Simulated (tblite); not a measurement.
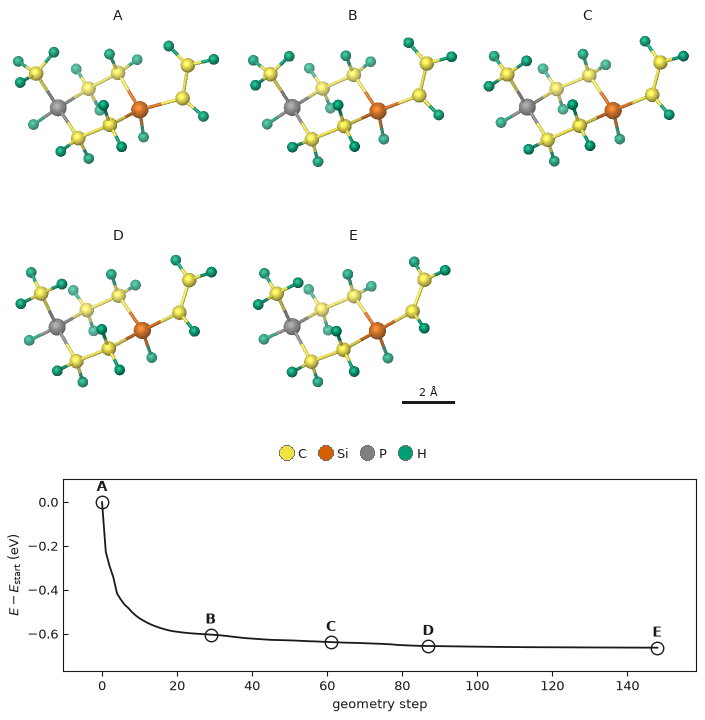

Frames of a relaxation of C7H16PSi (charge +1), marked on the history of the run. A ball-and-stick model, seen at a tilt.

These are results of GFN2-xTB geometry optimisation, gas phase in tblite 0.8.0, not measurements. 

Describe the path.

Answer. The largest move after the best rigid fit is that of an H atom, 1.23 Å. Largest moves by element: H 1.23 Å, C 0.51 Å, Si 0.11 Å, P 0.06 Å. Among the contacts that change: P–Si 3.220 → 3.365 Å, C–Si 1.856 → 1.921 Å, C–Si 1.877 → 1.919 Å, C–Si 1.838 → 1.874 Å. Bond angles that change, for instance: C–C–Si 117.2° → 125.6°, Si–C–C 105.3° → 112.6°, C–Si–H 108.5° → 115.7°. Among other motions, torsion angles change about C–Si by about 40°. The energy falls by 0.663 eV in 148 geometry steps. From step 0 to 29: an H atom moves most (0.27 Å), energy −0.604 eV. From step 29 to 61: an H atom moves most (0.39 Å), energy −0.034 eV. From step 61 to 87: an H atom moves most (0.37 Å), energy −0.018 eV. From step 87 to 148: an H atom moves most (0.35 Å), energy −0.007 eV.

The GFN2-xTB geometry optimisation behind this (25 atoms in its input) took 1.4 s on one thread of Arm Neoverse V2, with a peak memory of 0.18 GiB. The host was shared with other jobs.
